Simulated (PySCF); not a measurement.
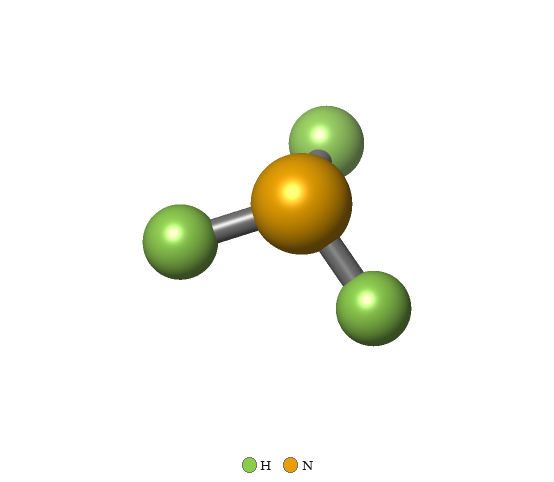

The geometry was computed by an optimisation with PBE0-D4/def2-TZVP. No frequency run is at hand to confirm it as a minimum. Method: CCSD(T)/CBS estimate, frozen core: MP2 correlation extrapolated from def2-TZVPP and def2-QZVPP, CCSD(T) minus MP2 from the smaller set (PySCF 2.14.0).

What is the T1 diagnostic?

0.006.
